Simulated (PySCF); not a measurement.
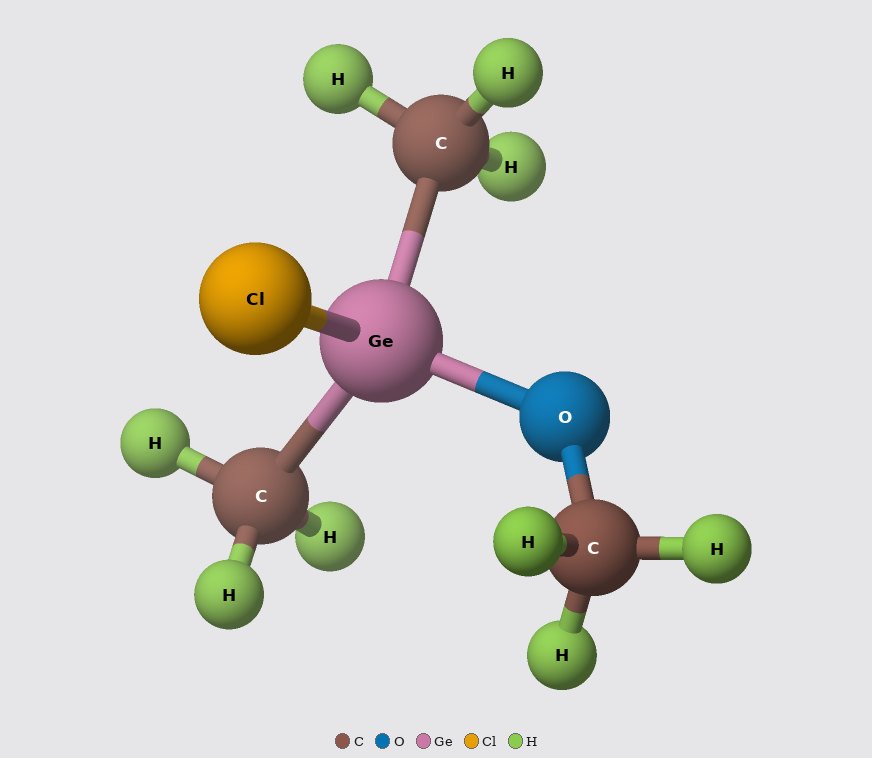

The geometry was computed by an optimisation with GFN2-xTB. No frequency run is at hand to confirm it as a minimum. Method: B3LYP/pcJ-1 (pcSseg-1 on Ge), gas phase (PySCF 2.14.0).

Predict the main results.

The species is C₃H₉ClGeO (`C[O][Ge]([CH3])([CH3])[Cl]`).
- dipole moment: 2.04 D

The geometry is semi-empirical. Around Ge such bond lengths and angles can be off by a tenth of an ångström or more and by several degrees, and values that hang on the shape move with them.

Timing: the PySCF run behind this (15 atoms in its input) took 2.6 min of wall time on one thread of Intel Xeon at 2.5 GHz, with a peak memory of 1.2 GiB. The host was shared, so the time is rough.
